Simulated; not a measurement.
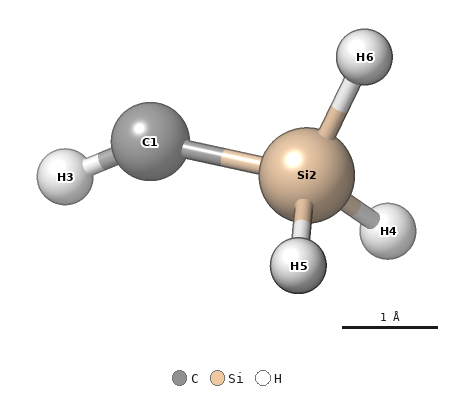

**Figure 1.** The structure as given in the input (ball-and-stick view, seen at a tilt; atoms are numbered from 1 in the order of the input).

**Energy and gradient calculation, with input and output: CH4Si**

The run: energy and gradient calculation of CH4Si, multiplicity 3. Method and program: TPSS/ANO-RCC-MB, UKS.

The geometry comes from this level: GFN2-xTB.

## Input
```yaml
crystal:
  periodic: [false, false, false]
  atoms:
    - {symbol: C, position_ang: [0.667310, -0.852170, 0.734600]}
    - {symbol: Si, position_ang: [-0.258900, 0.404300, -0.178590]}
    - {symbol: H, position_ang: [1.137890, -1.813490, 0.730980]}
    - {symbol: H, position_ang: [-1.544120, -0.143200, -0.644620]}
    - {symbol: H, position_ang: [0.511450, 0.860970, -1.347520]}
    - {symbol: H, position_ang: [-0.513620, 1.543590, 0.705170]}
basis:
  gaussian: {orbitals: ANO-RCC-MB.json}
hamiltonian: {xc: {name: TPSS}, pseudopotentials: {relativity: none}}
accuracy: high
magnetization: {spin_polarized: true, initial_magnetization: 2}
output: {forces: true}
```

Hardware: 1 thread of Arm Neoverse V2, 128 GiB of memory available, shared host.

Launched with:
```bash
dft run input.yaml --threads 1 --pin off --max-ram 2610MiB --events-out events.jsonl --progress --plain --runs-dir runs
```

## Log
```
Error: YAML parse error: error: line 12 column 19: hamiltonian.xc: no functional is named "TPSS"; the names, which are not case-sensitive, are SVWN5, SPW92, PBE, PBE0, PBEsol, revPBE, revPBE0, RPBE, rPW86-PBE, HSE06, wPBEh, LC-wPBE, HISS, HF, BLYP, B3LYP, B3LYP5, BHLYP, CAM-B3LYP, r2SCAN, r2SCANh, r2SCAN0, r2SCAN50, B97, wB97, wB97X, wB97X-V, B97M-V, wB97M-V, B2PLYP, B2GP-PLYP, PBE0-DH, PBE-QIDH
  --> <input>:12:19
   |
10 | basis:
11 |   gaussian: {orbitals: ANO-RCC-MB.json}
12 | hamiltonian: {xc: {name: TPSS}, pseudopotentials: {relativity: none}}
   |                   ^ hamiltonian.xc: no functional is named "TPSS"; the names, which are not case-sensitive, are SVWN5, SPW92, PBE, PBE0, PBEsol, revPBE, revPBE0, RPBE, rPW86-PBE, HSE06, wPBEh, LC-wPBE, HISS, HF, BLYP, B3LYP, B3LYP5, BHLYP, CAM-B3LYP, r2SCAN, r2SCANh, r2SCAN0, r2SCAN50, B97, wB97, wB97X, wB97X-V, B97M-V, wB97M-V, B2PLYP, B2GP-PLYP, PBE0-DH, PBE-QIDH
13 | accuracy: high
14 | magnetization: {spin_polarized: true, initial_magnetization: 2}
   |
```

## What the run reported

| quantity | value |
| --- | --- |
| outcome | refused by the program |

## Diagnosis

Some settings of this run were drawn to be unusual or wrong (xc set to TPSS (from ccsd)). The program refused the input: “YAML parse error: error: line 12 column 19: hamiltonian.xc: no functional is named "TPSS" …”

Timing: the run behind this (6 atoms in its input) lasted 0.02 s of wall time on one thread of Arm Neoverse V2. The machine was shared, so the time is rough. The program was a development build.
